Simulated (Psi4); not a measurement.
# Si$_{2}$H$_{4}$ClO$_{2}$: single-point calculation

System: Si$_{2}$H$_{4}$ClO$_{2}$, multiplicity 2.
Method: PBE0/6-31G*, UKS (Psi4 1.11).

The geometry comes from this level: PBE0-D4/def2-TZVP.

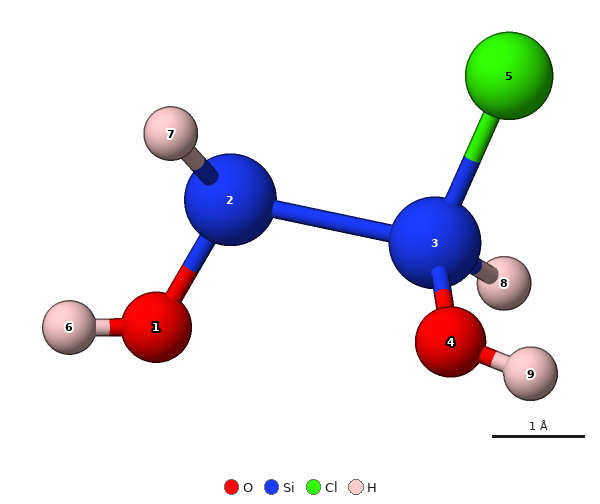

**Figure 1.** The input geometry (ball-and-stick view, seen at a tilt; atoms are numbered from 1 in the order of the input).

**Input (input.dat)**
```
memory 1.6 GB

molecule {
  0 2
  O     -0.742200     1.201600    -1.839500
  Si     0.642800     0.738200    -1.062800
  Si     0.161800    -0.925700     0.497700
  O     -0.966500    -0.439400     1.582200
  Cl     1.973500    -1.290900     1.426900
  H     -0.751500     2.064700    -2.257000
  H      1.325700     1.914700    -0.440100
  H     -0.235800    -2.217900    -0.116000
  H     -1.319400    -1.091500     2.191600
  symmetry c1
}

set {
  basis                     6-31G*
  reference                 uks
  scf_type                  df
  orbital_optimizer_package ooo
}

energy('pbe0')
```

Run on 1 thread of Intel Xeon @ 2.60GHz (Ice Lake), 24 GiB of memory available, shared host.

Launch command:
```bash
psi4 -n 1 input.dat output.dat
```

**The program's output**
```
Psi4 1.11 release

   => Loading Basis Set <=

    Name: 6-31G*
    Role: ORBITAL
    Keyword: BASIS

         ---------------------------------------------------------
                                   SCF
                              UKS Reference
                        1 Threads,   1525 MiB Core
         ---------------------------------------------------------

  ==> Geometry <==

    Molecular point group: c1
    Full point group: C1

    Geometry (in Angstrom), charge = 0, multiplicity = 2:

       Center              X                  Y                   Z               Mass
    ------------   -----------------  -----------------  -----------------  -----------------
         O           -1.240074346015     1.497166924715    -2.070668688818    15.994914619570
         SI           0.144925653985     1.033766924715    -1.293968688818    27.976926534650
         SI          -0.336074346015    -0.630133075285     0.266531311182    27.976926534650
         O           -1.464374346015    -0.143833075285     1.351031311182    15.994914619570
         CL           1.475625653985    -0.995333075285     1.195731311182    34.968852682000
         H           -1.249374346015     2.360266924715    -2.488168688818     1.007825032230
         H            0.827825653985     2.210266924715    -0.671268688818     1.007825032230
         H           -0.733674346015    -1.922333075285    -0.347168688818     1.007825032230
         H           -1.817274346015    -0.795933075285     1.960431311182     1.007825032230

  Running in c1 symmetry.

  Rotational constants: A =      0.13662  B =      0.04553  C =      0.03631 [cm^-1]
  Rotational constants: A =   4095.62517  B =   1364.85234  C =   1088.65659 [MHz]
  Nuclear repulsion =  347.888445787407875

  Charge       = 0
  Multiplicity = 2
  Electrons    = 65
  Nalpha       = 33
  Nbeta        = 32

  ==> Algorithm <==

  SCF Algorithm Type is DF.
  DIIS enabled.
  MOM disabled.
  Fractional occupation disabled.
  Guess Type is SAD.
  Energy threshold   = 1.00e-06
  Density threshold  = 1.00e-06
  Integral threshold = 1.00e-12

  ==> Primary Basis <==

  Basis Set: 6-31G*
    Blend: 6-31G*
    Number of shells: 44
    Number of basis functions: 95
    Number of Cartesian functions: 95
    Spherical Harmonics?: false
    Max angular momentum: 2

  ==> DFT Potential <==

   => LibXC <=

    Version 7.1.2

   => Composite Functional: PBE0 <=

    PBE0 Hyb-GGA Exchange-Correlation Functional

    Deriv               =              1
    GGA                 =           TRUE
    Meta                =          FALSE

    Exchange Hybrid     =           TRUE
    MP2 Hybrid          =          FALSE

   => Exchange Functionals <=

    0.7500   Perdew, Burke & Ernzerhof

   => Exact (HF) Exchange <=

    0.2500               HF

   => Correlation Functionals <=

    1.0000   Perdew, Burke & Ernzerhof

   => LibXC Density Thresholds  <==

    XC_HYB_GGA_XC_PBEH:  1.00E-15

   => Molecular Quadrature <=

    Radial Scheme          =       TREUTLER
    Pruning Scheme         =           NONE
    Nuclear Scheme         =       TREUTLER

    Blocking Scheme        =         OCTREE
    BS radius alpha        =              1
    Pruning alpha          =              1
    Radial Points          =             75
    Spherical Points       =            302
    Total Points           =         193467
    Total Blocks           =           1488
    Max Points             =            256
    Max Functions          =             91
    Weights Tolerance      =       1.00E-15

   => Loading Basis Set <=

    Name: (6-31G* AUX)
    Role: JKFIT
    Keyword: DF_BASIS_SCF

  ==> Integral Setup <==

  DFHelper Memory: AOs need 0.047 GiB; user supplied 0.739 GiB.
  SCF_SUBTYPE=INCORE selected. In-core MEM_DF algorithm will be used.
  Using in-core AOs.

  ==> MemDFJK: Density-Fitted J/K Matrices <==

    J tasked:                   Yes
    K tasked:                   Yes
    wK tasked:                   No
    Memory [MiB]:               756
    Algorithm:                 Core
    Schwarz Cutoff:           1E-12
    Mask sparsity (%):       4.6537
    Fitting Condition:        1E-10

   => Auxiliary Basis Set <=

  Basis Set: (6-31G* AUX)
    Blend: CC-PVDZ-JKFIT
    Number of shells: 192
    Number of basis functions: 652
    Number of Cartesian functions: 652
    Spherical Harmonics?: false
    Max angular momentum: 3

  Cached 100.0% of DFT collocation blocks in 0.379 [GiB].

  Minimum eigenvalue in the overlap matrix is 5.7170834077E-03.
  Reciprocal condition number of the overlap matrix is 9.5781089051E-04.
    Using symmetric orthogonalization.

  ==> Pre-Iterations <==

  SCF Guess: Superposition of Atomic Densities via on-the-fly atomic UHF (no occupation information).

   -------------------------
    Irrep   Nso     Nmo
   -------------------------
     A         95      95
   -------------------------
    Total      95      95
   -------------------------

  ==> Iterations <==

                           Total Energy        Delta E     RMS |[F,P]|

   @DF-UKS iter SAD: -1190.98998683028458   -1.19099e+03   0.00000e+00
   @DF-UKS iter   1: -1191.23062712975457   -1.19123e+03   8.80065e-03 ADIIS+DIIS
   @DF-UKS iter   2: -1191.23062712975457    0.00000e+00   1.43035e-02 EDIIS+DIIS
   @DF-UKS iter   3: -1191.49426845643484   -2.63641e-01   1.35156e-03 EDIIS+DIIS
   @DF-UKS iter   4: -1191.50236391500857   -8.09546e-03   4.54248e-04 ADIIS+DIIS
   @DF-UKS iter   5: -1191.50312783273625   -7.63918e-04   2.17229e-04 ADIIS+DIIS
   @DF-UKS iter   6: -1191.50328732863591   -1.59496e-04   3.97773e-05 DIIS
   @DF-UKS iter   7: -1191.50329505980812   -7.73117e-06   1.12138e-05 DIIS
   @DF-UKS iter   8: -1191.50329588067393   -8.20866e-07   3.07243e-06 DIIS
   @DF-UKS iter   9: -1191.50329600595342   -1.25279e-07   1.30283e-06 DIIS
   @DF-UKS iter  10: -1191.50329602121178   -1.52584e-08   6.93577e-07 Converged
  Energy and wave function converged.

  ==> Post-Iterations <==

   Electrons on quadrature grid:
      Nalpha   =   32.9999938699 ; deviation = -6.130e-06
      Nbeta    =   31.9999966152 ; deviation = -3.385e-06
      Ntotal   =   64.9999904851 ; deviation = -9.515e-06

   @Spin Contamination Metric:   2.689429660E-03
   @S^2 Expected:                7.500000000E-01
   @S^2 Observed:                7.526894297E-01
   @S   Expected:                5.000000000E-01
   @S   Observed:                5.000000000E-01

    Orbital Energies [Eh]
    ---------------------

    Alpha Occupied:

       1A   -101.704617     2A    -66.312203     3A    -66.282218
       4A    -19.244818     5A    -19.244727     6A     -9.522726
       7A     -7.256118     8A     -7.250595     9A     -7.250264
      10A     -5.381057    11A     -5.355472    12A     -3.717016
      13A     -3.714827    14A     -3.713416    15A     -3.692196
      16A     -3.689115    17A     -3.687012    18A     -1.049150
      19A     -1.046292    20A     -0.844728    21A     -0.608759
      22A     -0.573422    23A     -0.500577    24A     -0.478695
      25A     -0.417735    26A     -0.407798    27A     -0.386959
      28A     -0.374717    29A     -0.351720    30A     -0.342195
      31A     -0.333052    32A     -0.305340    33A     -0.209626

    Alpha Virtual:

      34A     -0.014466    35A      0.014669    36A      0.048167
      37A      0.073289    38A      0.087109    39A      0.125120
      40A      0.137962    41A      0.166847    42A      0.202166
      43A      0.228840    44A      0.237081    45A      0.251735
      46A      0.269000    47A      0.341639    48A      0.360235
      49A      0.373363    50A      0.428306    51A      0.473079
      52A      0.501556    53A      0.531841    54A      0.558308
      55A      0.597685    56A      0.613012    57A      0.648477
      58A      0.662023    59A      0.682397    60A      0.705692
      61A      0.756161    62A      0.817464    63A      0.882728
      64A      0.883394    65A      0.889639    66A      0.900573
      67A      0.948717    68A      0.963029    69A      0.986733
      70A      0.995308    71A      1.032567    72A      1.049900
      73A      1.076276    74A      1.140211    75A      1.152185
      76A      1.213357    77A      1.241012    78A      1.286861
      79A      1.317324    80A      1.395839    81A      1.745414
      82A      1.748798    83A      1.839946    84A      1.861888
      85A      1.928698    86A      1.942799    87A      2.411113
      88A      2.425930    89A      2.581464    90A      2.603258
      91A      2.892644    92A      2.987402    93A      3.671594
      94A      3.726905    95A      4.311803

    Beta Occupied:

       1A   -101.704571     2A    -66.311807     3A    -66.279320
       4A    -19.244281     5A    -19.241164     6A     -9.522682
       7A     -7.256048     8A     -7.250563     9A     -7.250164
      10A     -5.380445    11A     -5.351540    12A     -3.716527
      13A     -3.714591    14A     -3.712393    15A     -3.687037
      16A     -3.684891    17A     -3.682345    18A     -1.047876
      19A     -1.038543    20A     -0.844369    21A     -0.601267
      22A     -0.568287    23A     -0.497585    24A     -0.467470
      25A     -0.416735    26A     -0.404373    27A     -0.376401
      28A     -0.357797    29A     -0.349879    30A     -0.339954
      31A     -0.332240    32A     -0.298209

    Beta Virtual:

      33A     -0.082432    34A     -0.004605    35A      0.024886
      36A      0.060405    37A      0.079964    38A      0.096998
      39A      0.130761    40A      0.142720    41A      0.180432
      42A      0.210348    43A      0.233174    44A      0.245043
      45A      0.266844    46A      0.288315    47A      0.348052
      48A      0.366966    49A      0.381697    50A      0.431432
      51A      0.480850    52A      0.507391    53A      0.539097
      54A      0.564879    55A      0.602513    56A      0.621091
      57A      0.664243    58A      0.678311    59A      0.708947
      60A      0.711923    61A      0.768598    62A      0.824511
      63A      0.883702    64A      0.886659    65A      0.892191
      66A      0.903814    67A      0.949334    68A      0.967300
      69A      0.992031    70A      1.002576    71A      1.034755
      72A      1.055254    73A      1.078809    74A      1.145894
      75A      1.157749    76A      1.215898    77A      1.243266
      78A      1.288268    79A      1.320297    80A      1.397713
      81A      1.747326    82A      1.753379    83A      1.842448
      84A      1.864497    85A      1.938630    86A      1.943562
      87A      2.414141    88A      2.428282    89A      2.586070
      90A      2.604236    91A      2.899285    92A      2.996109
      93A      3.677045    94A      3.727801    95A      4.311988

    Final Occupation by Irrep:
              A
    DOCC [    32 ]
    SOCC [     1 ]
    NA   [    33 ]
    NB   [    32 ]

  @DF-UKS Final Energy: -1191.50329602121724

   => Energetics <=

    Nuclear Repulsion Energy =            347.8884457874078748
    One-Electron Energy =               -2341.2958989414591997
    Two-Electron Energy =                 868.6585002951310344
    DFT Exchange-Correlation Energy =     -66.7543431622968342
    Empirical Dispersion Energy =           0.0000000000000000
    VV10 Nonlocal Energy =                  0.0000000000000000
    Total Energy =                      -1191.5032960212172384

  UHF NO Occupations:
  HONO-2 :   31  A 1.9998506
  HONO-1 :   32  A 1.9989412
  HONO-0 :   33  A 1.0000000
  LUNO+0 :   34  A 0.0010588
  LUNO+1 :   35  A 0.0001494
  LUNO+2 :   36  A 0.0000722
  LUNO+3 :   37  A 0.0000300

Computation Completed

Properties will be evaluated at   0.000000,   0.000000,   0.000000 [a0]

Properties computed using the SCF density matrix

 Multipole Moments:

 ------------------------------------------------------------------------------------
     Multipole            Electronic (a.u.)      Nuclear  (a.u.)        Total (a.u.)
 ------------------------------------------------------------------------------------

 L = 1.  Multiply by 2.5417464519 to convert [e a0] to [Debye]
 Dipole X            :          3.6063952           -4.1546243           -0.5482291
 Dipole Y            :         -2.3984746            2.6629078            0.2644332
 Dipole Z            :          2.2886244           -2.5699610           -0.2813366
 Magnitude           :                                                    0.6705448

 ------------------------------------------------------------------------------------

	total time  =         11 seconds =       0.18 minutes

    Psi4 run time: 0:00:11.04
```

**Summary**

- outcome: converged
- total energy: −1191.503296 hartree
- basis functions: 95
- ⟨S²⟩: 0.753
- dipole moment: 1.70 D
- wall time: 12 s
- peak memory: 0.62 GiB
